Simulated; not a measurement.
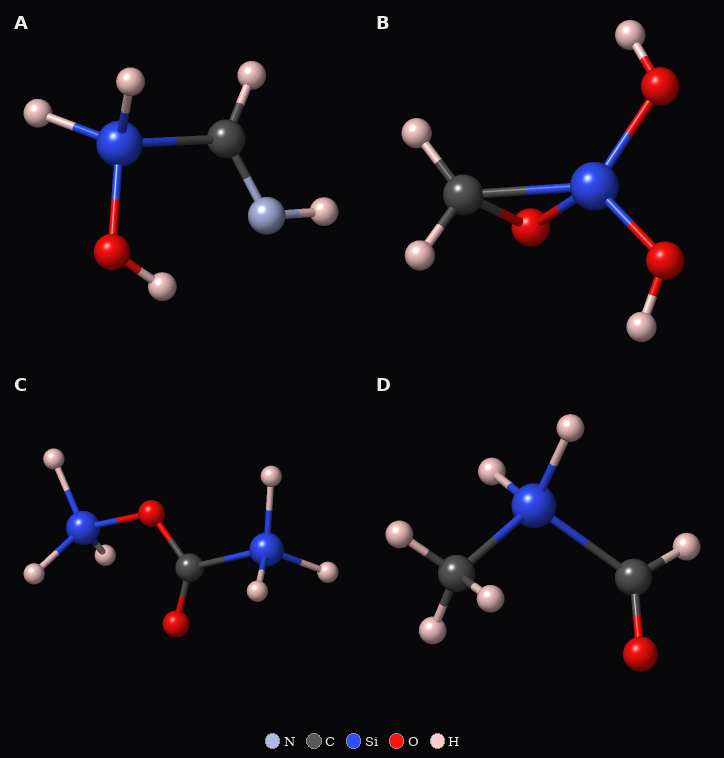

```sh
dft run in.yaml --threads 2 --pin off --events-out ev --progress --plain --max-ram 4352MiB
```

```yaml
crystal:
  periodic: [false, false, false]
  atoms:
    - {symbol: C, position_ang: [-0.937126, -0.566359, -0.936431]}
    - {symbol: Si, position_ang: [-0.300540, 0.187770, 0.639859]}
    - {symbol: C, position_ang: [1.592550, 0.503918, 0.485056]}
    - {symbol: O, position_ang: [2.209168, 0.226124, -0.513810]}
    - {symbol: H, position_ang: [-0.425095, -1.509246, -1.138875]}
    - {symbol: H, position_ang: [-0.751221, 0.103114, -1.778708]}
    - {symbol: H, position_ang: [-2.010096, -0.759358, -0.875975]}
    - {symbol: H, position_ang: [-0.495923, -0.696662, 1.823075]}
    - {symbol: H, position_ang: [-0.934715, 1.500164, 0.949398]}
    - {symbol: H, position_ang: [2.136200, 0.959334, 1.349310]}
basis:
  gaussian: {orbitals: def2-TZVPP}
hamiltonian: {xc: {name: BHLYP}, dispersion: d4}
output: {orbitals: {seedname: orbitals}}
```

Which picture belongs to the input above?

D. The file holds C2H6OSi, `C[SiH2]C=O`.

Timing: 4 timed runs behind this (inputs of 9 to 11 atoms) took 3.6 to 30 s of wall time each, on 2 to 4 threads of Arm Neoverse V1 or Arm Neoverse V2. The hosts were shared, so the times are rough. The program was a development build.
